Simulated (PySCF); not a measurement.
GW calculation, with input and output: C2H2FS (charge −1)

C2H2FS, charge −1, computed with EVGW/ma-def2-SVP, RHF, sfX2C (PySCF 2.14.0).

The geometry comes from this level: GFN2-xTB.

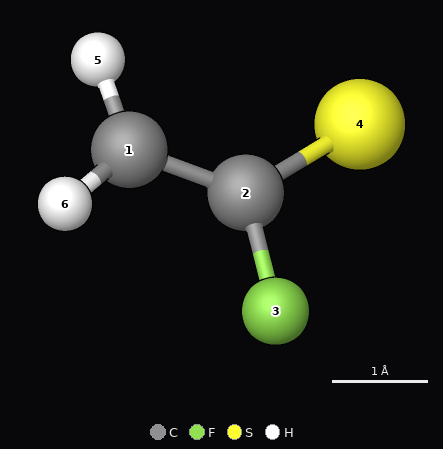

The structure (ball-and-stick view, seen at a tilt; atoms are numbered from 1 in the order of the input). Bond lengths as drawn: C–C 1.34 Å, C–F 1.40 Å, C–H 1.07 to 1.08 Å and C–S 1.68 Å.

## The input (calc.py)
```python
from pyscf import gto
from pyscf.gw.evgw import EVGW
from rdkit import Chem

rd = Chem.MolFromMolFile('mol.sdf', removeHs=False, sanitize=False)
xyz = rd.GetConformer().GetPositions()
geom = [(a.GetSymbol(), tuple(x)) for a, x in zip(rd.GetAtoms(), xyz)]
for s, x in geom:
    print('%-2s %12.6f %12.6f %12.6f' % (s, *x))

mol = gto.M(
    atom=geom,
    basis='ma-def2-svp',
    charge=-1,
    max_memory=1860,
    verbose=4,
)

mf = mol.RHF()
mf = mf.x2c()
mf.kernel()

etot = mf.e_tot
print(f'total energy: {etot:.8f} hartree')

nocc = mol.nelec[0]
orbs = list(range(max(0, nocc - 4), min(mol.nao, nocc + 4)))
mygw = EVGW(mf)
mygw.kernel()
print('orbital   mean field (eV)   quasiparticle (eV)')
for p in orbs:
    print('%4d %12.4f %12.4f' % (p + 1, mf.mo_energy[p] * 27.211386, mygw.mo_energy[p] * 27.211386))
```

## File mol.sdf
```

     RDKit          3D

  6  5  0  0  0  0  0  0  0  0999 V2000
   -0.1341    0.7485    0.0177 C   0  0  0  0  0  0  0  0  0  0  0  0
    0.1064   -0.5691   -0.0004 C   0  0  0  0  0  0  0  0  0  0  0  0
    0.6075   -1.0910    1.1965 F   0  0  0  0  0  0  0  0  0  0  0  0
   -0.1106   -1.6703   -1.2557 S   0  0  0  0  0  0  0  0  0  0  0  0
   -0.5203    1.2388   -0.8564 H   0  0  0  0  0  0  0  0  0  0  0  0
    0.0512    1.3431    0.8983 H   0  0  0  0  0  0  0  0  0  0  0  0
  2  1  2  0
  3  2  1  0
  4  2  1  0
  5  1  1  0
  6  1  1  0
M  CHG  1   4  -1
M  END
$$$$
```

Launched with:
```bash
OMP_NUM_THREADS=1 python calc.py
```

## Log
```
C     -0.134100     0.748500     0.017700
C      0.106400    -0.569100    -0.000400
F      0.607500    -1.091000     1.196500
S     -0.110600    -1.670300    -1.255700
H     -0.520300     1.238800    -0.856400
H      0.051200     1.343100     0.898300

PySCF version 2.14.0

[INPUT] num. atoms = 6
[INPUT] num. electrons = 40
[INPUT] charge = -1
[INPUT] spin (= nelec alpha-beta = 2S) = 0
[INPUT] symmetry False subgroup None
[INPUT] Mole.unit = angstrom
[INPUT] Symbol           X                Y                Z      unit          X                Y                Z       unit  Magmom
[INPUT]  1 C     -0.134100000000   0.748500000000   0.017700000000 AA   -0.253412273304   1.414460004237   0.033448152405 Bohr   0.0
[INPUT]  2 C      0.106400000000  -0.569100000000  -0.000400000000 AA    0.201066859654  -1.075443137490  -0.000755890450 Bohr   0.0
[INPUT]  3 F      0.607500000000  -1.091000000000   1.196500000000 AA    1.148008620673  -2.061691201900   2.261057308042 Bohr   0.0
[INPUT]  4 S     -0.110600000000  -1.670300000000  -1.255700000000 AA   -0.209003709377  -3.156409545861  -2.372929094616 Bohr   0.0
[INPUT]  5 H     -0.520300000000   1.238800000000  -0.856400000000 AA   -0.983224502611   2.340992723111  -1.618361453078 Bohr   0.0
[INPUT]  6 H      0.051200000000   1.343100000000   0.898300000000 AA    0.096753977578   2.538091157903   1.697540977697 Bohr   0.0

nuclear repulsion = 142.553847605901
number of shells = 38
number of NR pGTOs = 132
number of NR cGTOs = 80
basis = ma-def2-svp
ecp = {}

******** <class 'pyscf.x2c.sfx2c1e.sfX2C1eRHF'> ********
method = sfX2C1eRHF
initial guess = minao
damping factor = 0
level_shift factor = 0
DIIS = <class 'pyscf.scf.diis.CDIIS'>
diis_start_cycle = 1
diis_space = 8
diis_damp = 0
SCF conv_tol = 1e-09
SCF conv_tol_grad = None
SCF max_cycles = 50
direct_scf = True
direct_scf_tol = 1e-13

******** <class 'pyscf.x2c.sfx2c1e.SpinFreeX2CHelper'> ********
approx = 1e
xuncontract = 1
Set gradient conv threshold to 3.16228e-05
Initial guess from minao.
init E= -575.065057220273
  HOMO = -0.208291294899089  LUMO = 0.065629317344249  gap/eV = 7.45376
cycle= 1 E= -574.593038342326  delta_E= 0.472  |g|= 0.561  |ddm|= 2.68
  HOMO = -0.0745487862205874  LUMO = 0.191408732108713  gap/eV = 7.23707
cycle= 2 E= -574.658335852498  delta_E= -0.0653  |g|= 0.322  |ddm|= 1.27
  HOMO = -0.0904578893033463  LUMO = 0.198544554246853  gap/eV = 7.86416
cycle= 3 E= -574.680545317353  delta_E= -0.0222  |g|= 0.0557  |ddm|= 0.445
  HOMO = -0.104046960221915  LUMO = 0.200252660215305  gap/eV = 8.28041
cycle= 4 E= -574.681883506138  delta_E= -0.00134  |g|= 0.0159  |ddm|= 0.197
  HOMO = -0.099737955077992  LUMO = 0.199768272749411  gap/eV = 8.14998
cycle= 5 E= -574.682011773129  delta_E= -0.000128  |g|= 0.00459  |ddm|= 0.0771
  HOMO = -0.0999852547010187  LUMO = 0.199658299029609  gap/eV = 8.15372
cycle= 6 E= -574.682029933348  delta_E= -1.82e-05  |g|= 0.00185  |ddm|= 0.0309
  HOMO = -0.10010581193489  LUMO = 0.199610660878351  gap/eV = 8.15570
cycle= 7 E= -574.682032318193  delta_E= -2.38e-06  |g|= 0.000511  |ddm|= 0.0103
  HOMO = -0.100082949185272  LUMO = 0.199635487629742  gap/eV = 8.15575
cycle= 8 E= -574.682032507849  delta_E= -1.9e-07  |g|= 0.000126  |ddm|= 0.00252
  HOMO = -0.100103097249962  LUMO = 0.199637179472139  gap/eV = 8.15635
cycle= 9 E= -574.682032521491  delta_E= -1.36e-08  |g|= 4.71e-05  |ddm|= 0.000778
  HOMO = -0.100105879417427  LUMO = 0.199635547983693  gap/eV = 8.15638
cycle= 10 E= -574.682032522976  delta_E= -1.49e-09  |g|= 1.87e-05  |ddm|= 0.000211
  HOMO = -0.100107041589499  LUMO = 0.199635929635456  gap/eV = 8.15642
cycle= 11 E= -574.682032523311  delta_E= -3.35e-10  |g|= 4.82e-06  |ddm|= 0.000136
  HOMO = -0.10010701285631  LUMO = 0.199635560821349  gap/eV = 8.15641
```

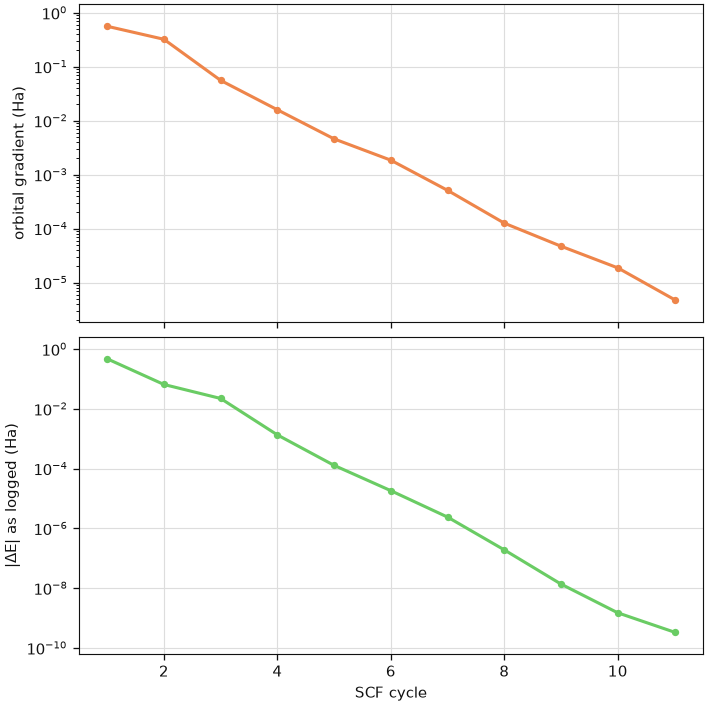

Convergence of the self-consistent field: orbital gradient and size of the energy change against the SCF cycle. The residual falls at every step.

```
Extra cycle  E= -574.682032523328  delta_E= -1.63e-11  |g|= 2.28e-06  |ddm|= 1.81e-05
converged SCF energy = -574.682032523328
total energy: -574.68203252 hartree
ETB for S: l = 0, exps = 0.090048144 * 2^n , n = 0..17
ETB for S: l = 1, exps = 0.10100237816151618 * 2^n , n = 0..14
ETB for S: l = 2, exps = 0.11328918 * 2^n , n = 0..12
ETB for S: l = 3, exps = 0.3530128864503391 * 2^n , n = 0..6
ETB for S: l = 4, exps = 1.1 * 2^n , n = 0..0
ETB for F: l = 0, exps = 0.221648978 * 2^n , n = 0..14
ETB for F: l = 1, exps = 0.2268627745477501 * 2^n , n = 0..11
ETB for F: l = 2, exps = 0.232199214 * 2^n , n = 0..9
ETB for F: l = 3, exps = 0.806323631800532 * 2^n , n = 0..3
ETB for F: l = 4, exps = 2.8 * 2^n , n = 0..0
ETB for C: l = 0, exps = 0.087267884 * 2^n , n = 0..14
ETB for C: l = 1, exps = 0.09425000828337401 * 2^n , n = 0..11
ETB for C: l = 2, exps = 0.101790758 * 2^n , n = 0..9
ETB for C: l = 3, exps = 0.4035656239076862 * 2^n , n = 0..3
ETB for C: l = 4, exps = 1.6 * 2^n , n = 0..0
ETB for H: l = 0, exps = 0.24389924 * 2^n , n = 0..6

WARN: Even tempered Gaussians are generated as DF auxbasis for  F S C H

******** <class 'pyscf.gw.evgw.EVGW'> ********
method = EVGW
GW nocc = 20, nvir = 60
density-fitting for exchange = False
outcore for self-energy= False
broadening parameter = 5.000e-03
number of grids = 100
analytic continuation method = pade
imaginary frequency cutoff = 5.0
Pade points = 18
Pade step ratio = 0.667
QPE max iter = 100
QPE tolerance = 1.0e-06
evGW0 = False
max cycle = 30
convergence tolerance = 1.000e-07
DIIS space = 10
DISS file = None

Starting get_sigma_diag main loop with 100 frequency points.
   0    1    2    3    4    5    6    7    8    9   10   11
  12   13   14   15   16   17   18   19   20   21   22   23
  24   25   26   27   28   29   30   31   32   33   34   35
  36   37   38   39   40   41   42   43   44   45   46   47
  48   49   50   51   52   53   54   55   56   57   58   59
  60   61   62   63   64   65   66   67   68   69   70   71
  72   73   74   75   76   77   78   79   80   81   82   83
  84   85   86   87   88   89   90   91   92   93   94   95
  96   97   98   99
Finished get_sigma_diag main loop.
EVGW cycle= 1  |delta G|= 0.000329
Starting get_sigma_diag main loop with 100 frequency points.
   0    1    2    3    4    5    6    7    8    9   10   11
  12   13   14   15   16   17   18   19   20   21   22   23
  24   25   26   27   28   29   30   31   32   33   34   35
  36   37   38   39   40   41   42   43   44   45   46   47
  48   49   50   51   52   53   54   55   56   57   58   59
  60   61   62   63   64   65   66   67   68   69   70   71
  72   73   74   75   76   77   78   79   80   81   82   83
  84   85   86   87   88   89   90   91   92   93   94   95
  96   97   98   99
Finished get_sigma_diag main loop.
EVGW cycle= 2  |delta G|= 9.32e-05
Starting get_sigma_diag main loop with 100 frequency points.
   0    1    2    3    4    5    6    7    8    9   10   11
  12   13   14   15   16   17   18   19   20   21   22   23
  24   25   26   27   28   29   30   31   32   33   34   35
  36   37   38   39   40   41   42   43   44   45   46   47
  48   49   50   51   52   53   54   55   56   57   58   59
  60   61   62   63   64   65   66   67   68   69   70   71
  72   73   74   75   76   77   78   79   80   81   82   83
  84   85   86   87   88   89   90   91   92   93   94   95
  96   97   98   99
Finished get_sigma_diag main loop.
EVGW cycle= 3  |delta G|= 1.86e-05
Starting get_sigma_diag main loop with 100 frequency points.
   0    1    2    3    4    5    6    7    8    9   10   11
  12   13   14   15   16   17   18   19   20   21   22   23
  24   25   26   27   28   29   30   31   32   33   34   35
  36   37   38   39   40   41   42   43   44   45   46   47
  48   49   50   51   52   53   54   55   56   57   58   59
  60   61   62   63   64   65   66   67   68   69   70   71
  72   73   74   75   76   77   78   79   80   81   82   83
  84   85   86   87   88   89   90   91   92   93   94   95
  96   97   98   99
Finished get_sigma_diag main loop.
EVGW cycle= 4  |delta G|= 1.87e-06
Starting get_sigma_diag main loop with 100 frequency points.
   0    1    2    3    4    5    6    7    8    9   10   11
  12   13   14   15   16   17   18   19   20   21   22   23
  24   25   26   27   28   29   30   31   32   33   34   35
  36   37   38   39   40   41   42   43   44   45   46   47
  48   49   50   51   52   53   54   55   56   57   58   59
  60   61   62   63   64   65   66   67   68   69   70   71
  72   73   74   75   76   77   78   79   80   81   82   83
  84   85   86   87   88   89   90   91   92   93   94   95
  96   97   98   99
Finished get_sigma_diag main loop.
EVGW cycle= 5  |delta G|= 2.37e-06
Starting get_sigma_diag main loop with 100 frequency points.
   0    1    2    3    4    5    6    7    8    9   10   11
  12   13   14   15   16   17   18   19   20   21   22   23
  24   25   26   27   28   29   30   31   32   33   34   35
  36   37   38   39   40   41   42   43   44   45   46   47
  48   49   50   51   52   53   54   55   56   57   58   59
  60   61   62   63   64   65   66   67   68   69   70   71
  72   73   74   75   76   77   78   79   80   81   82   83
  84   85   86   87   88   89   90   91   92   93   94   95
  96   97   98   99
Finished get_sigma_diag main loop.
EVGW cycle= 6  |delta G|= 6.39e-09
orbital   mean field (eV)   quasiparticle (eV)
  17      -8.3530      -7.1171
  18      -6.5719      -5.6929
  19      -3.6577      -2.9228
  20      -2.7241      -2.3630
  21       5.4324       5.2245
  22       6.4736       6.2492
  23       7.1547       6.8815
  24       7.2976       6.8674
```

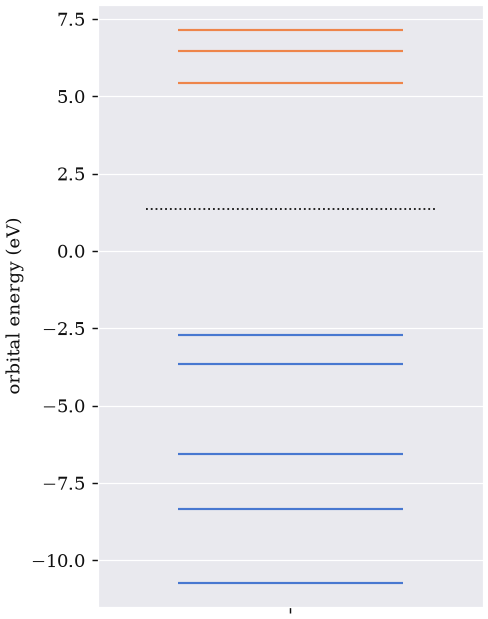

Orbital energies near the frontier (SCF reference); the dotted line parts filled from empty levels, and levels within 0.02 eV of each other stand side by side. Highest filled −2.72 eV, lowest empty 5.43 eV, 8.15 eV apart.

## Results in brief

```tsv
quantity	value
outcome	converged
total energy	−574.682033 hartree
basis functions	80
HOMO of the SCF reference	−2.72 eV
LUMO of the SCF reference	5.43 eV
hardware	1 thread of Arm Neoverse V2, 128 GiB of memory available, shared host
wall time	3.3 min
peak memory	0.28 GiB
```
